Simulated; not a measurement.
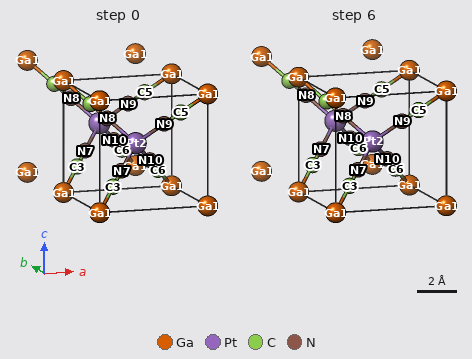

The structure of a crystal of GaPtC4N4 (a generated structure, set up in P-43m) (coarse preliminary run) before (left) and after (right) a relaxation, at one scale.

Style: ball-and-stick. Shown: the cell of the calculation, repeated 1 × 2 × 1 with one cell outlined, slightly off an axis.

The calculation used an electronic-structure code, DFT PBE, scalar-relativistic, plane waves, PAW. (plane-wave cutoff 420 eV; k-point mesh 4 × 4 × 4; occupations gaussian; smearing width 0.1 eV; collinear spin; cell and atoms relaxed; force threshold 0.04 eV/Å; at most 70 steps)

### Summarise the run.

Over 3 accepted moves (6 points after the start) the energy falls by 27.6 meV per atom. Largest force component: 0.81 eV/Å at the start, 0.0068 eV/Å at the end. The pressure goes from 4.00 to 0.30 GPa. The line search rejected the trial step at point 4 of the run, counted from 0. The SCF was repeated twice at an unchanged geometry on a basis and grid sized afresh for the cell, which shifted the energy by 3.8 meV per atom at most. The largest moves relative to the cell, 0.018 Å, are those of C atoms. By element the largest moves are C 0.018 Å, N 0.016 Å. Pt and Ga stay in place. Cell: a = b = c 5.858 → 6.007 Å (+2.5 %). Volume +7.8 %. Some distances before and after: N–Pt 2.007 → 2.074 Å, C–Ga 1.896 → 1.962 Å, C–N 1.170 → 1.166 Å. The space group stays P-43m (No. 215). The run took 2.1 min on 1 thread of Arm Neoverse V2, with other jobs on the host, peak memory 0.52 GiB.
